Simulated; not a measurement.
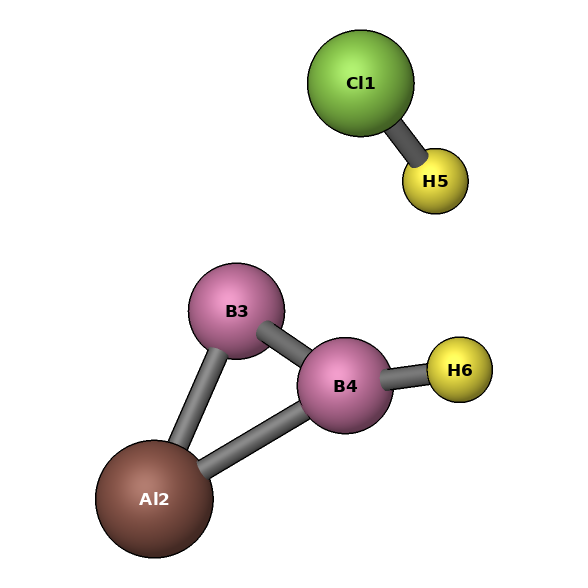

The questions are on Mulliken charges. The computed structure is the end point of a PBE-D4/def2-SVP optimisation. No frequency run is at hand to confirm it as a minimum. Method: RKS PBE-D4/def2-SVP.

List the Mulliken charges.

| atom | value (e) |
| --- | --- |
| Cl1 | 0.01 |
| Al2 | 0.13 |
| B3 | −0.27 |
| B4 | −0.07 |
| H5 | 0.19 |
| H6 | 0.01 |

Mulliken values depend strongly on the basis set and can even reverse the polarity of a bond.

Cost: the run behind this (6 atoms in its input) took 36 s of wall time on 2 threads of Arm Neoverse V2. The host was shared with other jobs. The program was a development build.
